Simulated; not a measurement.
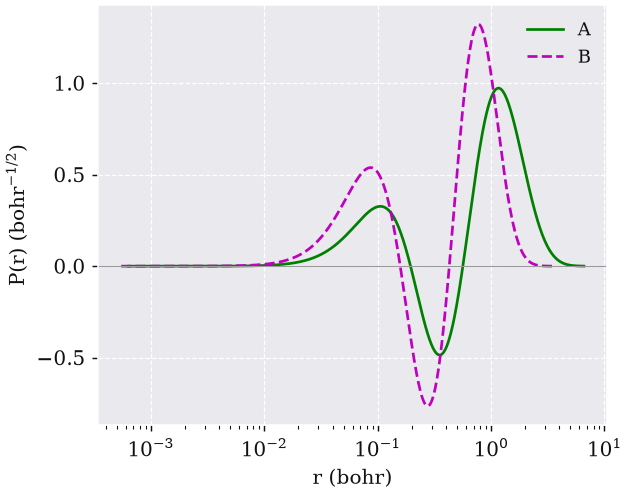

Two nuclei with the same 75 electrons, [Xe] 4f14 5d5 6s2 (5d3/2: 4, 5d5/2: 1), were computed: Au⁴⁺; U¹⁷⁺. Method: Dirac Kohn-Sham, PBE, spin-unpolarised, spherical densities, point nucleus; computed with the in-house radial solver.

The plot shows P(r) = r R(r) of the 5d5/2 orbital in both runs (large components where relativistic).

**Which curve belongs to which run?**

A is Au⁴⁺ (⟨r⟩ = 1.36 bohr, eigenvalue −60.1 eV); B is U¹⁷⁺ (⟨r⟩ = 0.813 bohr, eigenvalue −400.6 eV). The larger nuclear charge pulls the orbital in.

Two timed runs behind this took 0.15 s of wall time each, on one thread (processor not recorded).
